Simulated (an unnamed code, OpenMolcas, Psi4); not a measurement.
How methods differ on Ge2H6 (digermane)

Ge2H6 has 8 atoms, charge 0, and is taken as a singlet. As SMILES, `[GeH3][GeH3]`. Geometry: relaxed at PBE0-D4/def2-TZVP.

```xyz
8

Ge   -0.5692    0.2819   -1.0299
Ge    0.5692   -0.2819    1.0299
H    -0.3605   -0.8252   -2.0758
H    -2.0775    0.4423   -0.7801
H    -0.0232    1.6020   -1.5979
H     0.3674    0.8291    2.0731
H     2.0763   -0.4505    0.7785
H     0.0175   -1.5977    1.6022
```

Each level gives the vertical ionisation energy (to the doublet cation) (eV). The values are calculated.

| level | kind | program | value (eV) | CPU time (all runs) |
| --- | --- | --- | --- | --- |
| HF/6-31G* (spherical functions) | Hartree–Fock | OpenMolcas | 9.61 | – |
| PBE/6-31G* (spherical functions) | GGA | OpenMolcas | 10.07 | – |
| TPSS/6-31G* (spherical functions) | meta-GGA | OpenMolcas | 10.19 | – |
| M06-2X/6-31G* (spherical functions) | hybrid meta-GGA | Psi4 | 10.22 | – |
| HSE06/6-31G* (spherical functions) | range-separated hybrid | unnamed code | 10.22 | 13 s |
| B2PLYP/6-31G* (density fitting for correlation, spherical functions) | double hybrid | Psi4 | 10.17 | – |
| RPA@PBE0/6-31G* (spherical functions) | RPA | unnamed code | 9.98 | 17 s |
| BCCD(T)/6-31G* (spherical functions) | coupled cluster or CI | unnamed code | 10.01 | 35 s |

All-electron rows without a relativistic Hamiltonian named are non-relativistic. The values span 9.61 to 10.22 eV. In the correlated wave-function rows the outer d shell of Ge is correlated, in sets not made for it. Times are those of the runs behind each value, whatever else they computed, on shared processors of several kinds: orders of magnitude only.

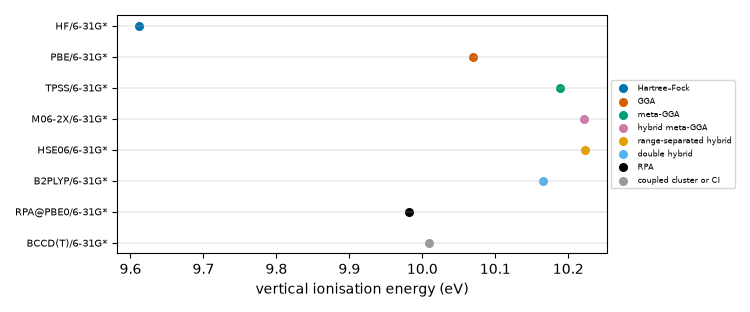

The values of the table, level by level.

Hardware for the timed run behind this: one thread of Intel Xeon 6975P-C (Granite Rapids). The host was shared with other jobs.
